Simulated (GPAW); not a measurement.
# Where the electrons go in MgB₂

MgB₂ (space group P6/mmm, No. 191), with a = 3.086 Å and c = 3.521 Å. The map shows the electron density less that of free, spherical, neutral atoms set at the same places, in a plane through a B atom and its nearest neighbour. It comes from a PBE density from GPAW (a 700 eV cutoff and 15 × 15 × 11 k-points). Green marks more electrons than in the free atoms, pink fewer; grey discs hide the 0.65 Å about each nucleus in or near the plane.

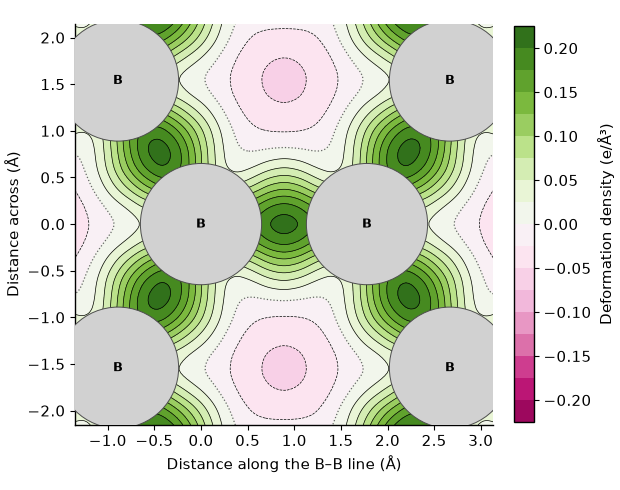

The two atoms are 1.78 Å apart, and the deformation density between them is highest about halfway, at 0.222 e/Å³. This pile-up between the nuclei is the sign of a covalent bond. Summed over the region nearest to each atom, the charges are B −0.21 e and Mg +0.42 e (positive: electrons lost).

Values given without a source come from calculations.

Run time: 21 s on 4 MPI ranks of Arm Neoverse N1, shared host (GPAW, SCF and density, PBE, MgB2, 3 atoms, k-mesh 15×15×11, cutoff 700 eV).
